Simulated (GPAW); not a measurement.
## linear W chain, spacing 2.672 A: cost and accuracy of the functional

Aim: see how far moments and order energies of linear W chain, spacing 2.672 A move with the functional, and what each set costs.

Calculated with GPAW 26.7.0; several functionals; plane waves with GPAW's PAW setups, scalar-relativistic.

## 1. The structure

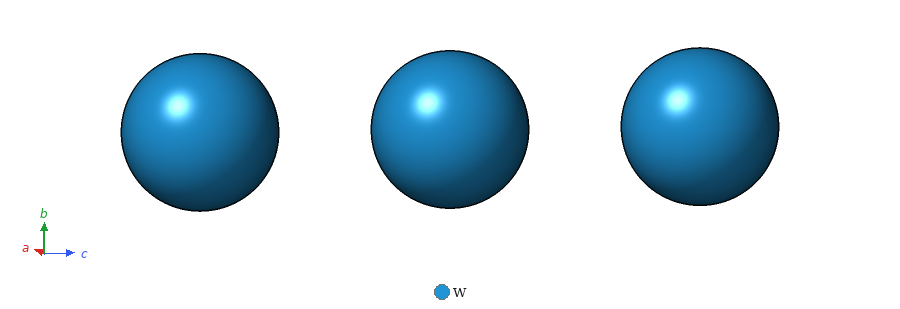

Start, viewed from the side, with the c axis across the page; tungsten blue. 1×1×2 cells are drawn. Some periodic images of atoms are drawn too.

The cell holds 1 atom: 1 W. Cell: a = 12.000 Å, b = 12.000 Å, c = 2.672 Å, α = 90.0°, β = 90.0°, γ = 90.0°. model lattice. Vacuum lies along a and b. The structure's axis is c.

## 2. Set 1 (LDA), start ferro +

Each set takes another functional on the same cell and mesh.

The input, order1.py:

```python
import json
import numpy as np
from ase import Atoms
from ase.parallel import paropen, parprint
from gpaw import GPAW

atoms = Atoms(['W'],
    cell=[[12.0, 0.0, 0.0],
         [0.0, 12.0, 0.0],
         [0.0, 0.0, 2.672]],
    scaled_positions=[[0.5, 0.5, 0.0]],
    pbc=True,
    magmoms=[1.0])
atoms.calc = GPAW(mode={'name': 'pw', 'ecut': 600},
    xc='LDA',
    kpts={'size': (1, 1, 10), 'gamma': True},
    occupations={'name': 'fermi-dirac', 'width': 0.05},
    convergence={'density': 1e-05, 'energy': 1e-05},
    maxiter=200,
    symmetry={'tolerance': 1e-4},
    txt='order1.txt')
e = atoms.get_potential_energy(force_consistent=True)
res = {'free_energy': e, 'energy_sigma0': atoms.get_potential_energy(), 'fermi_energy': atoms.calc.get_fermi_level()}
res['moments'] = atoms.get_magnetic_moments().tolist()
res['total'] = atoms.get_magnetic_moment()
parprint('site moments (muB):', np.round(res['moments'], 3))
parprint(f"total moment: {res['total']:.3f} muB")
parprint(f'free energy: {e:.6f} eV')
atoms.calc.write('order1.gpw')
with paropen('results.json', 'w') as f:
    json.dump(res, f)
```

The run is started by

```bash
> OMP_NUM_THREADS=1 python3 order1.py > order1.log
```

Output:

```text
site moments (muB): [0.615]
total moment: 0.912 muB
free energy: -5.360914 eV

--- order1.txt ---
Input parameters:
  mode=PW(ecut=600),
  convergence={'density': 1e-05, 'energy': 1e-05},
  kpts=MonkhorstPack(size=(1, 1, 10), gamma=True),
  maxiter=200,
  occupations=Occupations(name='fermi-dirac', width=0.05),
  symmetry=Symmetry(tolerance=0.0001),
  xc=XC(name='LDA')

Diagonalizing LCAO Hamiltonian
Converting LCAO to pw mode
        .----------------------------.
       /|                            |
      / |                            |
     /  .----------------------------.
    /  /                            /
   /  /                            /
  /  /                            /
 *  /              W             /
 | /                            /
 |/                            /
 *----------------------------*

Atoms  # Å, Bohr magnetons
|   | symbol |        x |        y |        z |    initial magnetic moments |
|---|--------|----------|----------|----------|-----------------------------|
| 0 |      W | 6.000000 | 6.000000 | 0.000000 | ( 0.0000,  0.0000,  1.0000) |

Unit cell  # Å
| periodic |         x |         y |        z |   lengths |    angles |
|----------|-----------|-----------|----------|-----------|-----------|
|      yes | 12.000000 |  0.000000 | 0.000000 | 12.000000 | 90.000000 |
|      yes |  0.000000 | 12.000000 | 0.000000 | 12.000000 | 90.000000 |
|      yes |  0.000000 |  0.000000 | 2.672000 |  2.672000 | 90.000000 |

Number of symmetries: 16

BZ-sampling:
  Number of BZ points: 10
  Number of IBZ points: 6

  Monkhorst-Pack size: [1, 1, 10]
  Monkhorst-Pack shift: [0.0, 0.0, 0.05]

Plane wave coefficients: 12911
Cutoff: 600.0 eV

Spin-components: 2 (collinear spins)
Bands:           13
Projectors:      6
Spin-degeneracy: 1
Datatype:        complex128

Parallelization:
  kpt:    1
  domain: 1
  band:   1

Density:
  Valence electrons: 14.0
  Components: 2
  Grid points: [70 70 16]
  Charge: 0.0  # |e|

Potential:
  Grid points: [70 70 16]

[... setups left out ...]
Reference energy: -438516.106214  # eV

eigensolver:
  PPCG
  Converge bands: occupied
  niter=2

density mixing:
  MSR1-Mixer
  Pratt-step length: 0.05
  Maximum mixing coefficient: 0.75
  Old densities: 10
  SVD Regularization: 0.005
  Good broyden scale: 1.0
  Trust region scale: 1.0
  Backstep threshold: 4.0
  History deletion threshold: 6.0
  Fourier metric: weight=20.0, sigma=0.015

occupation numbers:
  Fermi-Dirac:
    width: 0.0500  # eV

poisson solver:
  ecut: 4800.0  # eV

xc functional:
  name: None

convergence criteria:
- Maximum integral of absolute [dens]ity change: 1e-05 electrons / valence electron
- Maximum [total energy] change in last 3 cyles: 1e-05 eV / valence electron
- Maximum integral of absolute [eigenst]ate change: 4e-08 eV^2 / valence electron
maximum number of iterations: 200

SCF iterations
|iter     |      energy | eigst |  dens |  magmom |
|---------|-------------|-------|-------|---------|
|iter:   1|       0s |   -5.713060 | -0.23 |       |  +1.0010|
|iter:   2|       2s |   -5.642380 | -1.53 | -0.94 |  +1.0163|
|iter:   3|       4s |   -5.333747 | -1.52 | -0.99 |  +1.0748|
|iter:   4|       7s |   -5.334055 | -2.47 | -1.54 |  +1.0104|
|iter:   5|       9s |   -5.338276 | -3.18 | -1.70 |  +0.9245|
|iter:   6|      11s |   -5.339965 | -3.74 | -2.16 |  +0.8712|
|iter:   7|      13s |   -5.341755 | -4.02 | -2.38 |  +0.8096|
|iter:   8|      15s |   -5.347304 | -4.28 | -2.34 |  +0.7173|
|iter:   9|      17s |   -5.341087 | -4.44 | -2.18 |  +0.8364|
|iter:  10|      19s |   -5.338209 | -4.17 | -2.38 |  +0.9369|
|iter:  11|      21s |   -5.339169 | -5.07 | -2.83 |  +0.8840|
|iter:  12|      24s |   -5.338436 | -5.37 | -2.83 |  +0.9171|
|iter:  13|      26s |   -5.338517 | -6.28 | -3.53 |  +0.9119|
|iter:  14|      28s |   -5.338527c| -6.78 | -4.64 |  +0.9113|
|iter:  15|      30s |   -5.338523c| -7.28 | -4.83 |  +0.9116|
|iter:  16|      31s |   -5.338522c| -7.56c| -5.97c|  +0.9116|

Converged in 16 steps
Energy contributions relative to reference atoms: (reference = -438516.106214)

Energy contributions:
  Kinetic:         -16.147652
  Coulomb:          14.083340
  Zero:             -0.128708
  External:          0.000000
  Xc:               -3.123112
  Entropy:          -0.044782
  Spinorbit:         0.000000
  ----------------------------
  Free energy:      -5.360914
  Extrapolated:     -5.338522

dipole moment: (0.000012, 0.000012, -9.962878)  # |e|*Ang

Total magnetic moment: (0.000000, 0.000000, 0.911584)

Local magnetic moments
|        x |        y |        z |
|----------|----------|----------|
| 0.000000 | 0.000000 | 0.614758 |  # W    0

Fermi level: -4.011
Eigenvalues  # (at kpt = [0.000, 0.000, 0.000])
| band index |      eig [eV] | occ [0-1] |      eig [eV] | occ [0-1] |
|------------|---------------|-----------|---------------|-----------|
|          0 |       -78.136 |     1.000 |       -77.834 |     1.000 |
|          1 |       -42.749 |     1.000 |       -42.261 |     1.000 |
|          2 |       -42.749 |     1.000 |       -42.261 |     1.000 |
|          3 |       -41.674 |     1.000 |       -41.482 |     1.000 |
|          4 |        -8.352 |     1.000 |        -8.186 |     1.000 |
|          5 |        -5.501 |     1.000 |        -5.070 |     1.000 |
|          6 |        -4.695 |     1.000 |        -4.098 |     0.850 |
|          7 |        -4.695 |     1.000 |        -4.098 |     0.849 |
|          8 |        -2.198 |     0.000 |        -1.971 |     0.000 |
|          9 |        -2.198 |     0.000 |        -1.971 |     0.000 |
|         10 |        -1.187 |     0.000 |        -0.799 |     0.000 |
|         11 |        -1.187 |     0.000 |        -0.799 |     0.000 |
|         12 |         0.439 |     0.000 |         0.471 |     0.000 |

No gap
No difference between direct/indirect transitions
```

Wall time 35 s (1 MPI rank of Arm Neoverse V2, shared host); peak memory 0.35 GiB.

Spin moment in the augmentation sphere by atom:

```
atom  spin moment in the augmentation sphere (μB)
  W1                                        0.615
```

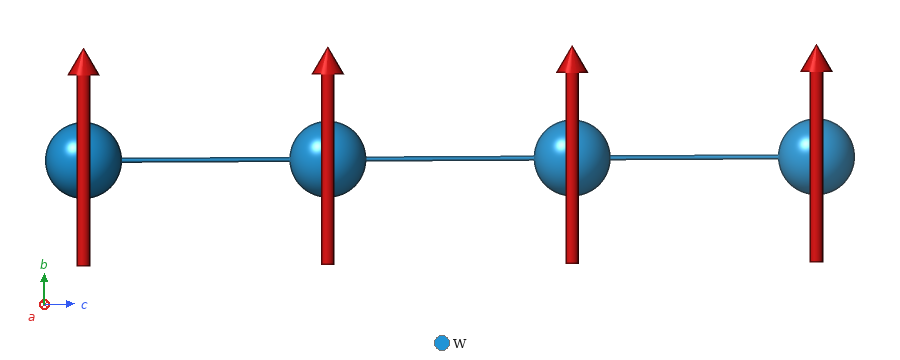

Spin moment in the augmentation sphere as arrows, the longest 0.615 μB. Up and down stand for the sign. Arrows give size and sign along the axis of quantisation, drawn up and down the page. 1×1×3 cells are drawn. Some periodic images of atoms are drawn too.

This step gave:

```
magnetization : 0.9116 μB
final state   : ferromagnetic
```

After 16 cycles the largest moment stands at 0.615 μB.

## 3. Set 1 (LDA), start antiferro q=(0,0,1/2) +-

The second start gives the energy difference between the two end states, the quantity that is followed from set to set. Its q is in fractions of the reciprocal vectors of the first run's cell.

order2.py is the script of step 2 with these lines changed:

```diff
@@ -6,12 +6,13 @@
 
-atoms = Atoms(['W'],
+atoms = Atoms(['W', 'W'],
     cell=[[12.0, 0.0, 0.0],
          [0.0, 12.0, 0.0],
-         [0.0, 0.0, 2.672]],
-    scaled_positions=[[0.5, 0.5, 0.0]],
+         [0.0, 0.0, 5.344]],
+    scaled_positions=[[0.5, 0.5, 0.0],
+         [0.5, 0.5, 0.5]],
     pbc=True,
-    magmoms=[1.0])
+    magmoms=[1.0, -1.0])
 atoms.calc = GPAW(mode={'name': 'pw', 'ecut': 600},
     xc='LDA',
-    kpts={'size': (1, 1, 10), 'gamma': True},
+    kpts={'size': (1, 1, 5), 'gamma': True},
     occupations={'name': 'fermi-dirac', 'width': 0.05},
@@ -20,3 +21,3 @@
     symmetry={'tolerance': 1e-4},
-    txt='order1.txt')
+    txt='order2.txt')
 e = atoms.get_potential_energy(force_consistent=True)
@@ -28,3 +29,3 @@
 parprint(f'free energy: {e:.6f} eV')
-atoms.calc.write('order1.gpw')
+atoms.calc.write('order2.gpw')
 with paropen('results.json', 'w') as f:
```

The run is started by

```bash
> OMP_NUM_THREADS=1 python3 order2.py > order2.log
```

Output:

```text
site moments (muB): [ 2.128 -2.128]
total moment: -0.000 muB
free energy: -11.351444 eV

--- order2.txt ---
Input parameters:
  mode=PW(ecut=600),
  convergence={'density': 1e-05, 'energy': 1e-05},
  kpts=MonkhorstPack(size=(1, 1, 5), gamma=True),
  maxiter=200,
  occupations=Occupations(name='fermi-dirac', width=0.05),
  symmetry=Symmetry(tolerance=0.0001),
  xc=XC(name='LDA')

Diagonalizing LCAO Hamiltonian
Converting LCAO to pw mode
        .----------------------------.
       /|                            |
      / |                            |
     /  |                            |
    /   |                            |
   /    |                            |
  /     |                            |
 *      .----------W-----------------.
 |     /                            /
 |    /                            /
 |   /                            /
 |  /              W             /
 | /                            /
 |/                            /
 *----------------------------*

Atoms  # Å, Bohr magnetons
|   | symbol |        x |        y |        z |    initial magnetic moments |
|---|--------|----------|----------|----------|-----------------------------|
| 0 |      W | 6.000000 | 6.000000 | 0.000000 | ( 0.0000,  0.0000,  1.0000) |
| 1 |      W | 6.000000 | 6.000000 | 2.672000 | ( 0.0000,  0.0000, -1.0000) |

Number of symmetries: 16

BZ-sampling:
  Number of BZ points: 5
  Number of IBZ points: 3

  Monkhorst-Pack size: [1, 1, 5]
  Monkhorst-Pack shift: [0, 0, 0]

Plane wave coefficients: 25741
Cutoff: 600.0 eV

Spin-components: 2 (collinear spins)
Bands:           21
Projectors:      12
[...]
|iter:  16|      59s |  -11.321211c| -7.14 | -4.73 |  +0.0000|
|iter:  17|      62s |  -11.321213c| -7.46c| -5.52c|  -0.0000|

Converged in 17 steps
Energy contributions relative to reference atoms: (reference = -877032.212428)

Energy contributions:
  Kinetic:         -19.034271
  Coulomb:          19.167808
  Zero:             -0.342076
  External:          0.000000
  Xc:              -11.082443
  Entropy:          -0.060462
  Spinorbit:         0.000000
  ----------------------------
  Free energy:     -11.351444
  Extrapolated:    -11.321213

dipole moment: (0.000024, 0.000024, -19.845343)  # |e|*Ang

Total magnetic moment: (0.000000, 0.000000, -0.000000)

Local magnetic moments
|        x |        y |         z |
|----------|----------|-----------|
| 0.000000 | 0.000000 |  2.128275 |  # W    0
| 0.000000 | 0.000000 | -2.128276 |  # W    1

Fermi level: -3.980
Eigenvalues  # (at kpt = [0.000, 0.000, 0.000])
| band index |      eig [eV] | occ [0-1] |      eig [eV] | occ [0-1] |
|------------|---------------|-----------|---------------|-----------|
|          0 |       -77.638 |     1.000 |       -77.638 |     1.000 |
|        ... |               |           |               |           |
|          6 |       -40.815 |     1.000 |       -40.815 |     1.000 |
|          7 |       -40.815 |     1.000 |       -40.815 |     1.000 |
|          8 |        -8.070 |     1.000 |        -8.070 |     1.000 |
|          9 |        -5.475 |     1.000 |        -5.475 |     1.000 |
[...]
|         17 |        -1.892 |     0.000 |        -1.892 |     0.000 |
|         18 |        -1.892 |     0.000 |        -1.892 |     0.000 |
|         19 |        -0.343 |     0.000 |        -0.343 |     0.000 |
|         20 |        -0.343 |     0.000 |        -0.343 |     0.000 |

Gap: 0.158 eV
Transition (v -> c):
  (s=1, k=2, n=13, [0.00, 0.00, 0.40]) -> (s=1, k=2, n=14, [0.00, 0.00, 0.40])
No difference between direct/indirect transitions
```

Run time: 68 s. Hardware: 1 MPI rank; peak memory 0.57 GiB.

Spin moment in the augmentation sphere by atom:

```
atom  spin moment in the augmentation sphere (μB)
  W1                                         2.13
  W2                                        -2.13
```

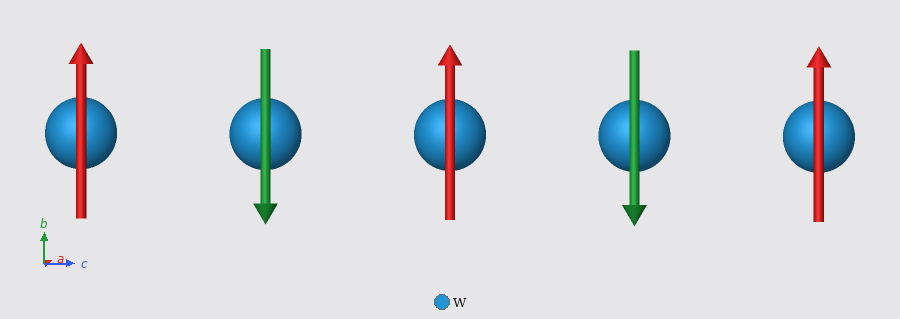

Spin moment in the augmentation sphere as arrows, the longest 2.13 μB. Up and down stand for the sign. Arrows give size and sign along the axis of quantisation, drawn up and down the page. The two directions have two colours. 1×1×2 cells are drawn. Some periodic images of atoms are drawn too.

This step gave:

- magnetization: 0 μB
- final state: antiferromagnetic

This start lies -314.8 meV a seeded atom from the first; its largest moment is 2.13 μB.

## 4. Set 2 (PBE), start ferro +

order1.py is the script of step 2 with these lines changed:

```diff
@@ -14,3 +14,3 @@
 atoms.calc = GPAW(mode={'name': 'pw', 'ecut': 600},
-    xc='LDA',
+    xc='PBE',
     kpts={'size': (1, 1, 10), 'gamma': True},
```

The run is started by

```bash
> OMP_NUM_THREADS=1 python3 order1.py > order1.log
```

Output:

```text
site moments (muB): [1.336]
total moment: 2.068 muB
free energy: -5.135585 eV

--- order1.txt ---
Input parameters:
  mode=PW(ecut=600),
  convergence={'density': 1e-05, 'energy': 1e-05},
  kpts=MonkhorstPack(size=(1, 1, 10), gamma=True),
  maxiter=200,
  occupations=Occupations(name='fermi-dirac', width=0.05),
  symmetry=Symmetry(tolerance=0.0001),
  xc=XC(name='PBE')

Diagonalizing LCAO Hamiltonian
[...]
|          3 |       -41.470 |     1.000 |       -40.973 |     1.000 |
|          4 |        -8.103 |     1.000 |        -7.776 |     1.000 |
[...]
|          9 |        -2.117 |     0.000 |        -1.415 |     0.000 |
|         10 |        -0.995 |     0.000 |        -0.139 |     0.000 |
|         11 |        -0.995 |     0.000 |        -0.139 |     0.000 |
|         12 |         0.381 |     0.000 |         0.509 |     0.000 |

No gap
No difference between direct/indirect transitions


[key lines of the parts left out:]
Free energy:      -5.135585
Converged in 19 steps
dipole moment: (0.000012, 0.000012, -9.944288)  # |e|*Ang
Fermi level: -3.793
```

The job ended after 43 s (1 MPI rank; peak memory 0.37 GiB).

This step gave:

| Item | Value |
| --- | --- |
| magnetization | 2.068 μB |
| final state | ferromagnetic |
| largest moment | 1.336 μB |

The largest moment moves by +0.72 μB from set 1, at 1.3 times its CPU time.

## 5. Set 2 (PBE), start antiferro q=(0,0,1/2) +-

order2.py is the script of step 3 with these lines changed:

```diff
@@ -15,3 +15,3 @@
 atoms.calc = GPAW(mode={'name': 'pw', 'ecut': 600},
-    xc='LDA',
+    xc='PBE',
     kpts={'size': (1, 1, 5), 'gamma': True},
```

The run is started by

```bash
> OMP_NUM_THREADS=1 python3 order2.py > order2.log
```

Output:

```text
site moments (muB): [ 2.39 -2.39]
total moment: 0.000 muB
free energy: -11.200853 eV

--- order2.txt ---
Input parameters:
  mode=PW(ecut=600),
  convergence={'density': 1e-05, 'energy': 1e-05},
  kpts=MonkhorstPack(size=(1, 1, 5), gamma=True),
  maxiter=200,
  occupations=Occupations(name='fermi-dirac', width=0.05),
  symmetry=Symmetry(tolerance=0.0001),
  xc=XC(name='PBE')

Diagonalizing LCAO Hamiltonian
[...]
|         17 |        -1.114 |     0.000 |        -1.114 |     0.000 |
|         18 |        -1.112 |     0.000 |        -1.112 |     0.000 |
|         19 |         0.249 |     0.000 |         0.249 |     0.000 |
|         20 |         0.249 |     0.000 |         0.249 |     0.000 |

Gap: 0.409 eV
Transition (v -> c):
  (s=0, k=2, n=13, [0.00, 0.00, 0.40]) -> (s=1, k=2, n=14, [0.00, 0.00, 0.40])
No difference between direct/indirect transitions


[key lines of the parts left out:]
Free energy:     -11.200853
Converged in 19 steps
dipole moment: (0.000024, 0.000024, -19.780673)  # |e|*Ang
Fermi level: -3.635
```

Run time: 81 s. Hardware: 1 MPI rank; peak memory 0.62 GiB.

This step gave:

```yaml
magnetization: 0 μB
final_state: antiferromagnetic
largest_moment: 2.390 μB
```

This start lies -464.8 meV a seeded atom from the first, a change of -150.0 meV since set 1; its largest moment is 2.39 μB.

## 6. Set 3 (revPBE), start ferro +

order1.py is the script of step 4 with these lines changed:

```diff
@@ -14,3 +14,3 @@
 atoms.calc = GPAW(mode={'name': 'pw', 'ecut': 600},
-    xc='PBE',
+    xc='revPBE',
     kpts={'size': (1, 1, 10), 'gamma': True},
```

The run is started by

```bash
> OMP_NUM_THREADS=1 python3 order1.py > order1.log
```

Output:

```text
site moments (muB): [1.837]
total moment: 3.054 muB
free energy: -5.049644 eV

--- order1.txt ---
Input parameters:
  mode=PW(ecut=600),
  convergence={'density': 1e-05, 'energy': 1e-05},
  kpts=MonkhorstPack(size=(1, 1, 10), gamma=True),
  maxiter=200,
  occupations=Occupations(name='fermi-dirac', width=0.05),
  symmetry=Symmetry(tolerance=0.0001),
  xc=XC(name='revPBE')

Diagonalizing LCAO Hamiltonian
[...]
|          3 |       -41.186 |     1.000 |       -40.375 |     1.000 |
|          4 |        -8.052 |     1.000 |        -7.217 |     1.000 |
[...]
|          9 |        -2.057 |     0.000 |        -0.913 |     0.000 |
|         10 |        -0.742 |     0.000 |         0.562 |     0.000 |
|         11 |        -0.742 |     0.000 |         0.562 |     0.000 |
|         12 |         0.259 |     0.000 |         0.611 |     0.000 |

No gap
No difference between direct/indirect transitions


[key lines of the parts left out:]
Free energy:      -5.049644
Converged in 22 steps
dipole moment: (0.000012, 0.000012, -9.905220)  # |e|*Ang
Fermi level: -3.429
```

Wall time 51 s (1 MPI rank); peak memory 0.37 GiB.

This step gave:

```
magnetization  : 3.054 μB
final state    : ferromagnetic
largest moment : 1.837 μB
```

The largest moment moves by +0.50 μB from set 2, at 1.2 times its CPU time.

## 7. Set 3 (revPBE), start antiferro q=(0,0,1/2) +-

order2.py is the script of step 5 with these lines changed:

```diff
@@ -15,3 +15,3 @@
 atoms.calc = GPAW(mode={'name': 'pw', 'ecut': 600},
-    xc='PBE',
+    xc='revPBE',
     kpts={'size': (1, 1, 5), 'gamma': True},
```

The run is started by

```bash
> OMP_NUM_THREADS=1 python3 order2.py > order2.log
```

Output:

```text
site moments (muB): [ 2.459 -2.459]
total moment: -0.000 muB
free energy: -11.125030 eV

--- order2.txt ---
Input parameters:
  mode=PW(ecut=600),
  convergence={'density': 1e-05, 'energy': 1e-05},
  kpts=MonkhorstPack(size=(1, 1, 5), gamma=True),
  maxiter=200,
  occupations=Occupations(name='fermi-dirac', width=0.05),
  symmetry=Symmetry(tolerance=0.0001),
  xc=XC(name='revPBE')

Diagonalizing LCAO Hamiltonian
[...]
|         17 |        -0.835 |     0.000 |        -0.835 |     0.000 |
|         18 |        -0.833 |     0.000 |        -0.833 |     0.000 |
|         19 |         0.433 |     0.000 |         0.433 |     0.000 |
|         20 |         0.433 |     0.000 |         0.433 |     0.000 |

Gap: 0.509 eV
Transition (v -> c):
  (s=0, k=2, n=13, [0.00, 0.00, 0.40]) -> (s=1, k=2, n=14, [0.00, 0.00, 0.40])
No difference between direct/indirect transitions


[key lines of the parts left out:]
Free energy:     -11.125030
Converged in 19 steps
dipole moment: (0.000024, 0.000024, -19.756229)  # |e|*Ang
Fermi level: -3.516
```

Elapsed: 81 s, on 1 MPI rank; peak memory 0.62 GiB.

Numbers from this step:

```yaml
magnetization: 0 μB
final_state: antiferromagnetic
largest_moment: 2.459 μB
```

This start lies -512.9 meV a seeded atom from the first, a change of -48.0 meV since set 2; its largest moment is 2.46 μB.

(Part 1 of 2 ends here.)

[Logs and program files are shortened in this print: banners, set-up blocks, solver, clock and traceback lines can be left out without a mark of their own.]

[Logs are printed without paths, hosts, clocks, repeated set-up lines and the standing remarks that a program may print on its own settings, such as how far it seeks lower states.]

[Hosts, paths, dates, database ids (printed as entryN), source tags and the programs' standing remarks are cut or masked in the printed files.]

[Where a cell is said to come from a database of computed structures, the database is the Materials Project.]
